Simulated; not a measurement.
# Phonon transport in Sr2C (hypothetical, Fm-3m)

Wanted: κ(T), lifetimes and mean free paths for Sr2C (hypothetical). The crystal structure is hypothetical: it was made by swapping elements on a known structure type.

Program: an electronic-structure code. Level of theory: DFT LDA, scalar-relativistic, plane waves, PAW. Results are calculated unless marked as measured.

### Step 1. Set-up

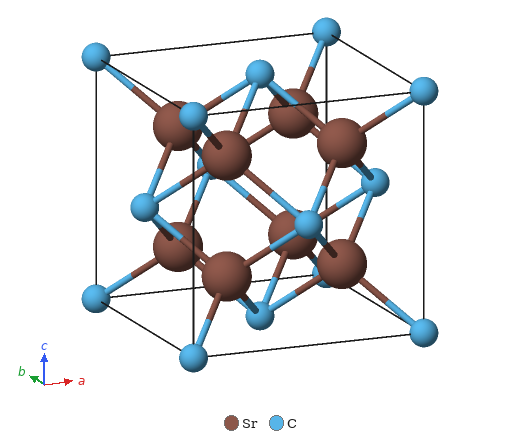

The starting structure, seen slightly off an axis (strontium brown, carbon blue). This picture shows the conventional cell, with its axes. Some periodic images of atoms are drawn too.

Coordinates:

```cif
data_structure
_symmetry_space_group_name_H-M 'P 1'
_symmetry_Int_Tables_number 1
_cell_length_a 5.1274
_cell_length_b 5.1274
_cell_length_c 5.1274
_cell_angle_alpha 60.000
_cell_angle_beta 60.000
_cell_angle_gamma 60.000
_cell_volume 95.32
loop_
_atom_site_label
_atom_site_type_symbol
_atom_site_fract_x
_atom_site_fract_y
_atom_site_fract_z
_atom_site_occupancy
Sr1 Sr 0.25000 0.25000 0.25000 1
Sr2 Sr 0.75000 0.75000 0.75000 1
C3 C 0.00000 0.00000 0.00000 1
```

### Step 2. Probe on a coarse mesh

Before spending time, one coarse run tells the gap and the pressure of the starting cell.

File input.yaml:

```yaml
crystal:
  lattice:
    - [0.0, 3.62562, 3.62562]
    - [3.62562, 0.0, 3.62562]
    - [3.62562, 3.62562, 0.0]
  atoms:
    - { symbol: Sr, position: [0.25, 0.25, 0.25] }
    - { symbol: Sr, position: [0.75, 0.75, 0.75] }
    - { symbol: C, position: [0.0, 0.0, 0.0] }
kpoints:
  mp_grid: { grid: [4, 4, 4] }
hamiltonian:
  xc: lda
scf:
  occupations: { method: gaussian, width: 0.1 }
output:
  forces: true
  stress: true
  eigenvalues: true
```

The run is started by

```bash
> dft run input.yaml --threads 4 --pin off --max-ram 16384MiB --backend cpu --events-out ev --progress --plain --runs-dir out
```

Numbers of over 12 decimals in the logs are rounded to 6 here.

The program printed:

```text
Engine: dft, aarch64-unknown-linux-gnu
Pseudopotentials: kind: paw
Pseudopotential: Sr, paw, valence charge 10, recommended cutoff 420 eV (normal), Sr.paw
Pseudopotential: C, paw, valence charge 4, recommended cutoff 420 eV (normal), C.paw
Functional definition: SPW92
  exchange = slater_x
  correlation = pw_c
Crystal: 3 atoms, lattice volume = 95.318 Å³
Basis set: ecut = 420 eV, 1837 PW (Γ)
Bands: 16, of which v1, the nominal top of the filled ones, is band 12 counted from 1 (11 counted from 0)
Symmetry: 48 space group operations
Space group: Fm-3m (ITA 225), of the structure as read, at distance tolerance 4.6e-5 Å
k-points: 8 of 64
Non-local potential: Sr, projectors of the file, l = 0: 3, l = 1: 2, l = 2: 2
Non-local potential: C, projectors of the file, l = 0: 2, l = 1: 2, l = 2: 1
PAW form: soft (Blöchl's): semilocal exchange-correlation on the pseudo side does not see the compensation charge
PAW frozen core: Sr, regenerated for the run's functional, and the local potential with it (the file was generated under x = pbe(κ = 0.804, μ = 0.219515), c = pbe(β = 0.066725))
PAW frozen core: C, regenerated for the run's functional, and the local potential with it (the file was generated under x = pbe(κ = 0.804, μ = 0.219515), c = pbe(β = 0.066725))
PAW one-centre angular grid: Sr, 110 points (default); XC on 64 Gauss nodes
PAW one-centre angular grid: C, 110 points (default); XC on 64 Gauss nodes
Initial density: superposition of atomic densities (neutral atoms: chi_scale 0, normalization atom), corrected by the library's trained network
Initial wavefunctions: pseudopotential atomic-orbital guess
Functional: x = slater, c = lda
SCF iter   1: F=—  HF=-7129.266693 eV  |F-HF|=—  |Δ(HF+E_count)|=         —  Δρ=5.65e-3  dr2=4.68e-2  ethr=1.77e-3  ⟨swp⟩=9.5  Hψ=860  notcnv=0
preconditioner: auto → Kerker (q_TF=auto, 2.168 Å⁻¹)  [metal: Δε(μ)=0.088 eV  Ē_g=4.504 eV  σ=0.100 eV  W_gap=0.47  n_scr=14 (ndim 8)  ℏωp=10.8 eV  f_vac=0.000  D(μ)=1.49/eV (n_scr^D=8)]
SCF iter   2: F=—  HF=-7129.262687 eV  |F-HF|=—  |Δ(HF+E_count)|=   4.01e-3  Δρ=2.93e-3  dr2=8.09e-3  ethr=1.95e-4  ⟨swp⟩=1.5  Hψ=205  notcnv=0
preconditioner: auto → none  [insulator: Δε(μ)=0.183 eV  Ē_g=4.567 eV  σ=0.100 eV  W_gap=0.78  n_scr=14 (ndim 8)  ℏωp=10.8 eV  f_vac=0.000  D(μ)=0.95/eV (n_scr^D=0)  ε∞_Penn≈6.5]
SCF iter   3: F=—  HF=-7129.262393 eV  |F-HF|=—  |Δ(HF+E_count)|=   2.94e-4  Δρ=1.31e-3  dr2=1.17e-3  ethr=3.37e-5  ⟨swp⟩=2.0  Hψ=152  notcnv=0
SCF iter   4: F=—  HF=-7129.262481 eV  |F-HF|=—  |Δ(HF+E_count)|=   8.80e-5  Δρ=1.75e-4  dr2=2.13e-5  ethr=4.89e-6  ⟨swp⟩=1.0  Hψ=128  notcnv=0
SCF iter   5: F=—  HF=-7129.262479 eV  |F-HF|=—  |Δ(HF+E_count)|=   1.83e-6  Δρ=1.26e-5  dr2=2.08e-7  ethr=8.88e-8  ⟨swp⟩=2.6  Hψ=228  notcnv=0
SCF iter   6: F=-7129.262479 eV  HF=-7129.262479 eV  |F-HF|=1.43e-9  |Δ(HF+E_count)|=   3.42e-8  Δρ=3.12e-6  dr2=6.53e-9  ethr=4.17e-10  ⟨swp⟩=6.8  Hψ=667  notcnv=0
SCF 1 converged in 6 iterations: F = -7129.262479 eV  dr2 = 6.53e-9
  greatest PAW one-centre occupation: 0.987 electrons in one spin orbital (limit 2), on the Sr atom at site 1 (counted from 0), in its partial waves of l = 0
SCF converged after 6 iterations
Free energy (F): -7129.262479 eV
Harris-Foulkes:  -7129.262479 eV  (|F-HF|=1.43e-9)
Internal energy: -7129.257114 eV  (E = F + TS)
E sigma→0 (E₀):  -7129.259796 eV
Entropy (-TS):   -0.005366 eV (-1.789 meV/atom)
Fermi energy:    5.898224 eV
--- Per-component energies (eV) ---
  E_band       = -232.312726
  E_kinetic    = 564.067433
  E_local      = -1506.035491  (includes V_loc(G=0)·N_el)
  E_nonlocal   = 439.938870
  E_hartree    = 368.806220
  E_xc         = -385.283009
  E_vxc        = -375.634162  (∫ρ·V_xc dr)
  E_paw        = -5284.293201  (= ΣΔE_a)
  E_vpaw       = -92.259798  (= ΣTr[D̂ρ^β])
  E_aug_tail   = 0.000002  (compensation charges beyond the density's cutoff)
  E_ewald      = -1327.109041
  E_core_change = 0.651103  (= ΣΔE_core)
  E_smearing   = -0.005366  (= −TS)
  E_closure    = 0.000000  (closes the sum)
  Σ components = -7129.262479   (vs F -7129.262479, Δ=0.00e0)
--- Forces (eV/Å), atoms counted from 1 ---
  atom   1  Sr    -0.00000000     0.00000000    -0.00000000
  atom   2  Sr    -0.00000000     0.00000000    -0.00000000
  atom   3  C     -0.00000000    -0.00000000    -0.00000000
  max |Σ_I F_I| component: 1.30e-16 eV/Å
--- Stress (GPa, compression-positive) ---
       -7.633286       0.000000       0.000000
       -0.000000      -7.633286       0.000000
        0.000000      -0.000000      -7.633286
  P = ⅓ Tr σ = -7.6333 GPa (-76.333 kbar)
--- Band table (eV; the first three rows and the last of 8) ---
  k-point 0: bands = [... 8 lower, -1.8708, 4.9767, 4.9767, 4.9767, 5.2514, 7.2108, 7.2108, 10.1553]
  k-point 1: bands = [... 8 lower, -1.6982, 4.2019, 5.2188, 5.2188, 7.0530, 7.5582, 7.5582, 8.9246]
  k-point 2: bands = [... 8 lower, -1.5341, 4.2568, 5.4968, 5.4968, 7.7947, 8.0898, 8.2262, 8.2262]
  k-point 7: bands = [... 8 lower, -1.4572, 4.7969, 4.7969, 5.7529, 6.1871, 8.1496, 8.1496, 9.2545]
```

Elapsed: 0.4 s, on 4 threads of Arm Neoverse V1, shared host; peak memory 0.29 GiB; 1.1 s of CPU time.

In the SCF lines HF is the Harris–Foulkes energy and dr2 the Hartree energy of the density residual, in eV; the loop may stop once dr2 is under the threshold and the program's other checks hold. Hψ counts applications of the Hamiltonian.

This step gave:

- pressure: -7.633 GPa
- volume per atom: 31.77 Å³
- gap on the k-mesh: 0 eV

The start is under -7.6 GPa at this level and looks like a metal on this mesh.

### Step 3. Finding the static equilibrium

The vibrations must be taken about the equilibrium of this functional, not about the starting cell, so the structure is relaxed.

input.yaml: that of step 2 with these lines changed.

```diff
@@ -10,3 +10,3 @@
 kpoints:
-  mp_grid: { grid: [4, 4, 4] }
+  mp_grid: { grid: [10, 10, 10] }
 hamiltonian:
@@ -19 +19,6 @@
   eigenvalues: true
+relax:
+  adjacent_minimum: "off"
+  f_tol: 0.005
+  max_steps: 80
+  cell: { stress_tol: 0.05 }
```

The program printed:

```text
[...]
Crystal: 3 atoms, lattice volume = 95.318 Å³
Basis set: ecut = 420 eV, 1837 PW (Γ)
Bands: 16, of which v1, the nominal top of the filled ones, is band 12 counted from 1 (11 counted from 0)
Symmetry: 48 space group operations
[...]
k-points: 47 of 1000
[...]
SCF iter   1: F=—  HF=-7129.258460 eV  |F-HF|=—  |Δ(HF+E_count)|=         —  Δρ=5.20e-3  dr2=3.36e-2  ethr=1.77e-3  ⟨swp⟩=9.4  Hψ=5103  notcnv=0
[...]
SCF iter   6: F=-7129.255375 eV  HF=-7129.255375 eV  |F-HF|=9.97e-10  |Δ(HF+E_count)|=   1.97e-8  Δρ=2.46e-6  dr2=3.18e-9  ethr=4.17e-10  ⟨swp⟩=7.1  Hψ=4094  notcnv=0
SCF 1 converged in 6 iterations: F = -7129.255375 eV  dr2 = 3.18e-9
[...]
relax step   1: F+E_penalty+E_count = -7129.25537465 eV  Δ(F+E_penalty+E_count) = +0.000e0 eV  max|allowed force component| = 7.864e-17 eV/Å  Δτ_max = 0.0000 Å  P = -7.633 GPa  Ω = 95.318 Å³  (6 SCF iters, dr2 threshold 1.00e-7 eV, accepted)
Crystal: 3 atoms, lattice volume = 82.047 Å³
Basis set: ecut = 420 eV, 1639 PW (Γ)
[...]
iter 1 solved again at ethr=9.72e-4 eV; its pass at ethr=3.10e-3 eV (dr2=2.33e-1 eV) is discarded
[...]
SCF iter   8: F=-7129.809555 eV  HF=-7129.809555 eV  |F-HF|=1.07e-8  |Δ(HF+E_count)|=   2.64e-8  Δρ=4.24e-6  dr2=2.02e-8  ethr=9.04e-10  ⟨swp⟩=3.0  Hψ=3308  notcnv=0
SCF 2 converged in 8 iterations: F = -7129.809555 eV  dr2 = 2.02e-8
relax step   2: F+E_penalty+E_count = -7129.80955494 eV  Δ(F+E_penalty+E_count) = -5.542e-1 eV  max|allowed force component| = 3.331e-16 eV/Å  Δτ_max = 0.0000 Å  P = -5.263 GPa  Ω = 82.047 Å³  energy of the carried Pulay correction = +6.057e-3 eV  (8 SCF iters, dr2 threshold 3.00e-7 eV, accepted)
Crystal: 3 atoms, lattice volume = 70.068 Å³
Basis set: ecut = 420 eV, 1363 PW (Γ)
[...]
SCF iter   7: F=-7130.057895 eV  HF=-7130.057895 eV  |F-HF|=2.12e-8  |Δ(HF+E_count)|=   2.39e-7  Δρ=5.75e-6  dr2=3.01e-8  ethr=1.25e-9  ⟨swp⟩=7.1  Hψ=3998  notcnv=0
SCF 3 converged in 7 iterations: F = -7130.057895 eV  dr2 = 3.01e-8
relax step   3: F+E_penalty+E_count = -7130.05789486 eV  Δ(F+E_penalty+E_count) = -2.483e-1 eV  max|allowed force component| = 3.516e-16 eV/Å  Δτ_max = 0.0000 Å  P = -0.581 GPa  Ω = 70.068 Å³  energy of the carried Pulay correction = +1.236e-2 eV  (7 SCF iters, dr2 threshold 3.00e-7 eV, accepted)
[...]
relax step   4: F+E_penalty+E_count = -7130.06016748 eV  Δ(F+E_penalty+E_count) = -2.273e-3 eV  max|allowed force component| = 3.269e-16 eV/Å  Δτ_max = 0.0000 Å  P = +0.192 GPa  Ω = 68.823 Å³  energy of the carried Pulay correction = +1.307e-2 eV  (6 SCF iters, dr2 threshold 3.00e-7 eV, accepted)
[...]
relax step   5: F+E_penalty+E_count = -7130.06017876 eV  Δ(F+E_penalty+E_count) = -1.128e-5 eV  max|allowed force component| = 4.132e-16 eV/Å  Δτ_max = 0.0000 Å  P = +0.005 GPa  Ω = 69.112 Å³  energy of the carried Pulay correction = +1.291e-2 eV  (5 SCF iters, dr2 threshold 9.19e-8 eV, accepted)
[...]
relax step   6: F+E_penalty+E_count = -7130.05648089 eV  Δ(F+E_penalty+E_count) = +3.698e-3 eV  max|allowed force component| = 2.467e-16 eV/Å  Δτ_max = 0.0000 Å  P = -0.086 GPa  Ω = 69.112 Å³  stress off target by 8.63e-2 GPa  SCF on the basis re-selected at this cell (its energy is not comparable with the rows above)  (7 SCF iters)
[...]
relax step   7: F+E_penalty+E_count = -7130.05659119 eV  Δ(F+E_penalty+E_count) = -1.103e-4 eV  max|allowed force component| = 2.899e-16 eV/Å  Δτ_max = 0.0000 Å  P = +0.001 GPa  Ω = 68.978 Å³  energy of the carried Pulay correction = +7.441e-5 eV  (5 SCF iters, dr2 threshold 1.86e-8 eV, accepted)
[...]
SCF iter   1: F=—  HF=-7130.056513 eV  |F-HF|=—  |Δ(HF+E_count)|=         —  Δρ=5.20e-6  dr2=4.15e-9  ethr=6.62e-7  ⟨swp⟩=3.0  Hψ=7201  notcnv=0
eigensolver tolerance schedule: the retry pair's looser diagonalisation over-reported the residual by 38278.45 of it (diagonalisation noise at an unbounded share of the residual, at the tolerance the schedule requests for it); recorded, not acted on — ethr = c·dr2/N_el stays at c = 1.0e-1
[...]
SCF iter   2: F=—  HF=-7130.056513 eV  |F-HF|=—  |Δ(HF+E_count)|=   6.02e-7  Δρ=2.60e-6  dr2=1.33e-9  ethr=1.73e-11  ⟨swp⟩=4.1  Hψ=2115  notcnv=0
[...]
SCF iter   6: F=-7130.056513 eV  HF=-7130.056513 eV  |F-HF|=1.82e-12  |Δ(HF+E_count)|=  1.82e-12  Δρ=1.96e-8  dr2=2.99e-13  ethr=1.00e-12  ⟨swp⟩=6.7  Hψ=3768  notcnv=0
SCF 8 converged in 6 iterations: F = -7130.056513 eV  dr2 = 2.99e-13
relax step   8: F+E_penalty+E_count = -7130.05651281 eV  Δ(F+E_penalty+E_count) = +7.839e-5 eV  max|allowed force component| = 3.269e-16 eV/Å  Δτ_max = 0.0000 Å  P = -0.000 GPa  Ω = 68.978 Å³  stress off target by 3.25e-4 GPa  SCF on the basis re-selected at this cell (its energy is not comparable with the rows above)  (6 SCF iters)
[...]
SCF converged after 6 iterations
Free energy (F): -7130.056513 eV
[...]
Internal energy: -7130.051880 eV  (E = F + TS)
E sigma→0 (E₀):  -7130.054197 eV
Entropy (-TS):   -0.004632 eV (-1.544 meV/atom)
Fermi energy:    9.008075 eV
[...]
--- Stress (GPa, compression-positive) ---
       -0.000325      -0.000000      -0.000000
       -0.000000      -0.000325       0.000000
       -0.000000       0.000000      -0.000325
  P = ⅓ Tr σ = -0.0003 GPa (-0.003 kbar)
--- Band table (eV; the first three rows and the last of 47) ---
  k-point 0: bands = [... 8 lower, 0.7275, 7.3458, 7.3458, 7.3458, 9.1538, 10.1205, 10.1205, 14.4571]
  k-point 1: bands = [... 8 lower, 0.7991, 7.1779, 7.4222, 7.4222, 9.6076, 10.2237, 10.2237, 13.9851]
  k-point 2: bands = [... 8 lower, 0.9797, 7.0072, 7.6360, 7.6360, 10.5231, 10.5231, 10.5552, 13.1628]
  k-point 46: bands = [... 8 lower, 1.4834, 7.5666, 8.2108, 8.7830, 9.2388, 11.6128, 11.6970, 13.1500]
--- Relaxed structure (6 steps of the walk, 6 accepted, 2 SCFs on fresh bases) ---
  F+E_penalty+E_count = -7130.05651281 eV   max|allowed force component| = 3.269e-16 eV/Å   (the final SCF, on the basis selected at the relaxed cell)
  cell:  # Å, volume = 68.9778 Å³
    - [0, 3.255065, 3.255065]
    - [3.255065, 0, 3.255065]
    - [3.255065, 3.255065, 0]
  atoms:
    - { symbol: Sr, position: [0.25, 0.25, 0.25] }
    - { symbol: Sr, position: [0.750000, 0.750000, 0.750000] }
    - { symbol: C, position: [0, 0, 0] }
```

It took 8.8 s on 4 threads; peak memory 0.4 GiB.

Relaxation path:

| step | energy less that of the first step (eV) | largest force component (eV/Å) | pressure (GPa) | volume (Å³) |
| --- | --- | --- | --- | --- |
| 1 | 0.0000 | 0.0000 | -7.63 | 95.32 |
| 2 | -0.5542 | 0.0000 | -5.26 | 82.05 |
| 3 | -0.8025 | 0.0000 | -0.58 | 70.07 |
| 4 | -0.8048 | 0.0000 | 0.19 | 68.82 |
| 5 | -0.8048 | 0.0000 | 0.01 | 69.11 |
| 6* | -0.8011 | 0.0000 | -0.09 | 69.11 |
| 7 | -0.8012 | 0.0000 | 0.00 | 68.98 |
| 8* | -0.8011 | 0.0000 | 0.00 | 68.98 |

Relaxation steps marked * repeat the geometry before them on a plane-wave basis chosen anew for their cell, so energy and pressure can jump there.

The run keeps the 48 symmetry operations that it works with, so distortions that break them were not tested.

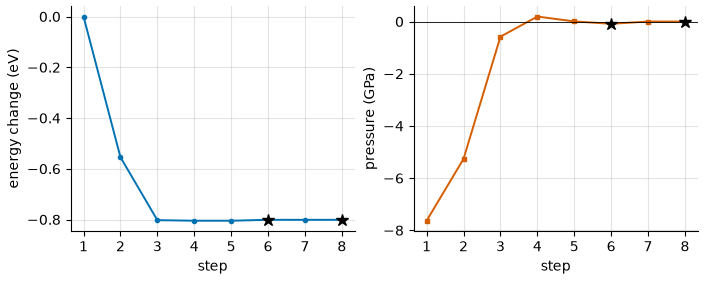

Energy and pressure along the relaxation. Stars mark steps on a basis chosen anew.

| conventional cell, symmetrised | before | after | change |
| --- | --- | --- | --- |
| a (Å) | 7.251 | 6.510 | -10.2 % |
| b (Å) | 7.251 | 6.510 | -10.2 % |
| c (Å) | 7.251 | 6.510 | -10.2 % |
| volume (Å³/atom) | 31.77 | 22.99 | -27.6 % |

The relaxed structure:

```
Sr C
1.0
     0.00000    3.25507    3.25507
     3.25507    0.00000    3.25507
     3.25507    3.25507    0.00000
Sr C
2 1
Direct
  0.25000 0.25000 0.25000
  0.75000 0.75000 0.75000
  0.00000 0.00000 0.00000
```

Numbers from this step:

```
pressure        : -3.25e-4 GPa
volume per atom : 22.99 Å³
```

The relaxation ends with a pressure of 0.00 GPa.

### Step 4. A second relaxation

The relaxation is run once more from where the first one ended, as the script does after a large change of volume or of the gap, with mesh and occupations reviewed.

input.yaml, the sections that differ from step 3:

```yaml
crystal:
  lattice:
    - [0.0, 3.2550652135, 3.2550652135]
    - [3.2550652135, 0.0, 3.2550652135]
    - [3.2550652135, 3.2550652135, 0.0]
  atoms:
    - { symbol: Sr, position: [0.25, 0.25, 0.25] }
    - { symbol: Sr, position: [0.75, 0.75, 0.75] }
    - { symbol: C, position: [0.0, 0.0, 0.0] }
kpoints:
  mp_grid: { grid: [12, 12, 12] }
output:
  forces: true
  stress: true
  eigenvalues: true
  write_density: true
  write_potential: true
  elf: true
  volumetric_format: npy
# hamiltonian, scf, relax: as in step 3
```

The program printed:

```text
[...]
Crystal: 3 atoms, lattice volume = 68.978 Å³
Basis set: ecut = 420 eV, 1363 PW (Γ)
Bands: 16, of which v1, the nominal top of the filled ones, is band 12 counted from 1 (11 counted from 0)
Symmetry: 48 space group operations
[...]
k-points: 72 of 1728
[...]
SCF iter   1: F=—  HF=-7130.058855 eV  |F-HF|=—  |Δ(HF+E_count)|=         —  Δρ=5.54e-3  dr2=2.01e-2  ethr=1.77e-3  ⟨swp⟩=8.5  Hψ=7737  notcnv=0
[...]
SCF iter   7: F=-7130.056616 eV  HF=-7130.056616 eV  |F-HF|=2.46e-10  |Δ(HF+E_count)|=   8.69e-8  Δρ=3.76e-6  dr2=7.69e-9  ethr=4.17e-10  ⟨swp⟩=11.4  Hψ=9672  notcnv=0
SCF 1 converged in 7 iterations: F = -7130.056616 eV  dr2 = 7.69e-9
[...]
relax step   1: F+E_penalty+E_count = -7130.05661640 eV  Δ(F+E_penalty+E_count) = +0.000e0 eV  max|allowed force component| = 3.392e-17 eV/Å  Δτ_max = 0.0000 Å  P = +0.005 GPa  Ω = 68.978 Å³  (7 SCF iters, dr2 threshold 1.00e-7 eV, accepted)
[...]
SCF iter   5: F=-7130.056616 eV  HF=-7130.056616 eV  |F-HF|=1.09e-11  |Δ(HF+E_count)|=  1.46e-11  Δρ=1.27e-7  dr2=2.22e-11  ethr=1.00e-12  ⟨swp⟩=5.7  Hψ=6474  notcnv=0
SCF 2 converged in 5 iterations: F = -7130.056616 eV  dr2 = 2.22e-11
relax step   2: F+E_penalty+E_count = -7130.05661641 eV  Δ(F+E_penalty+E_count) = -2.365e-9 eV  max|allowed force component| = 5.551e-17 eV/Å  Δτ_max = 0.0000 Å  P = +0.005 GPa  Ω = 68.978 Å³  stress off target by 4.54e-3 GPa  SCF on the basis re-selected at this cell (its energy is not comparable with the rows above)  (5 SCF iters)
basis re-selected at this cell: Δ(F+E_penalty+E_count) = -2.365e-9 eV, ΔP = -0.000 GPa vs the last step (what re-selecting the basis moved, of the pressure what is left beyond the Pulay correction that the steps carried, after the strain that the cell walked since its last selection, with what the two solves' SCF thresholds leave and, on support functions, any second-order correction that the steps lacked; it is no m [...]
SCF converged after 5 iterations
Free energy (F): -7130.056616 eV
[...]
Internal energy: -7130.052093 eV  (E = F + TS)
E sigma→0 (E₀):  -7130.054355 eV
Entropy (-TS):   -0.004523 eV (-1.508 meV/atom)
Fermi energy:    9.010989 eV
[...]
--- Stress (GPa, compression-positive) ---
        0.004540      -0.000000      -0.000000
       -0.000000       0.004540      -0.000000
        0.000000       0.000000       0.004540
  P = ⅓ Tr σ = 0.0045 GPa (0.045 kbar)
--- Band table (eV; the first three rows and the last of 72) ---
  k-point 0: bands = [... 8 lower, 0.7273, 7.3456, 7.3456, 7.3456, 9.1537, 10.1204, 10.1204, 14.4570]
  k-point 1: bands = [... 8 lower, 0.7777, 7.2184, 7.3990, 7.3990, 9.4807, 10.1923, 10.1923, 14.1121]
  k-point 2: bands = [... 8 lower, 0.9118, 7.0421, 7.5517, 7.5517, 10.2218, 10.4030, 10.4030, 13.4249]
  k-point 71: bands = [... 8 lower, 1.4872, 7.8846, 7.8846, 8.7727, 9.2549, 11.7216, 11.7216, 13.0812]
--- Relaxed structure (1 steps of the walk, 1 accepted, 1 SCFs on fresh bases) ---
[...]
cell:  # Å, volume = 68.9778 Å³
    - [0.0, 3.2550652135, 3.2550652135]
    - [3.2550652135, 0.0, 3.2550652135]
    - [3.2550652135, 3.2550652135, 0.0]
  atoms:
    - { symbol: Sr, position: [0.25, 0.25, 0.25] }
    - { symbol: Sr, position: [0.750000, 0.750000, 0.750000] }
    - { symbol: C, position: [0.0, 0.0, 0.0] }
```

Elapsed: 3.2 s, on 4 threads; peak memory 0.39 GiB.

Little changed from the start: no atom moved by 0.005 Å and no cell edge by 0.1 %.

Numbers from this step:

- pressure: 0.004540 GPa

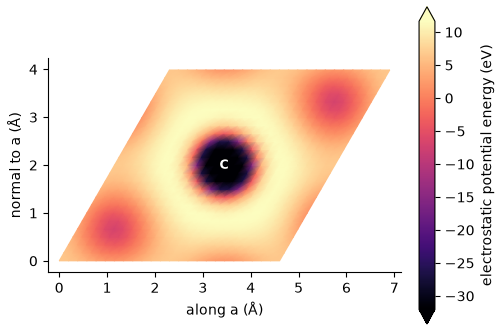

Electrostatic potential energy in the ac plane of the cell as run, not the conventional one, at fractional y = 0.000, with atoms of C within 0.2 Å of it. With pseudopotentials it is smooth inside the atoms' cores, unlike the true potential. The map starts off the cell's origin, so that atoms lie inside it.

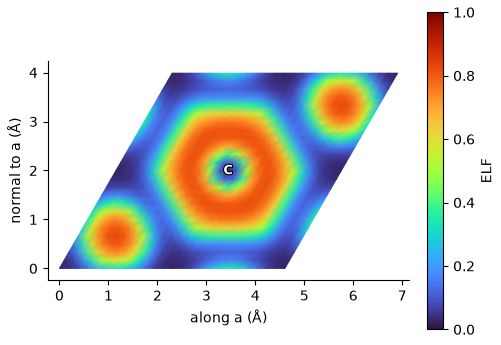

ELF in the ac plane of the cell as run, not the conventional one, at fractional y = 0.000, with atoms of C within 0.2 Å of it. It is the smooth field of the valence electrons, not physical close to the nuclei. The map starts off the cell's origin, so that atoms lie inside it.

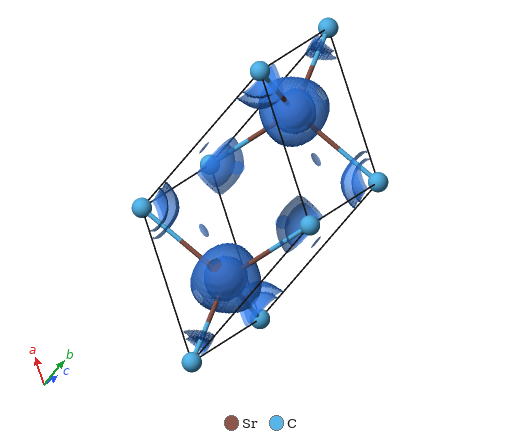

Surface of ELF = 0.8. Drawn on the cell as run, not the conventional one.

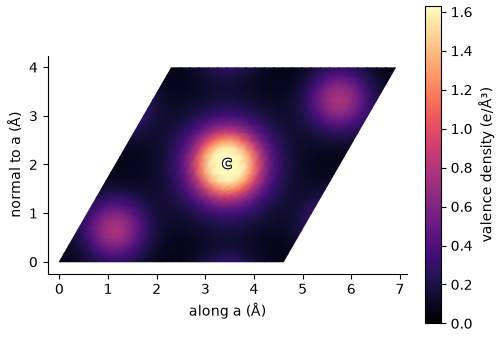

Valence density in the ac plane of the cell as run, not the conventional one, at fractional y = 0.000, with atoms of C within 0.2 Å of it. It is the smooth field of the valence electrons, not physical close to the nuclei. The map starts off the cell's origin, so that atoms lie inside it.

[end of part 1 of 5]

[Logs are printed without paths, hosts, clocks, repeated set-up lines and the standing remarks that a program may print on its own settings, such as how far it seeks lower states.]

[Hosts, paths, dates, database ids (printed as entryN), source tags and the programs' standing remarks are cut or masked in the printed files.]

[A step with changed settings may run another functional than the one named; its input shows which.]
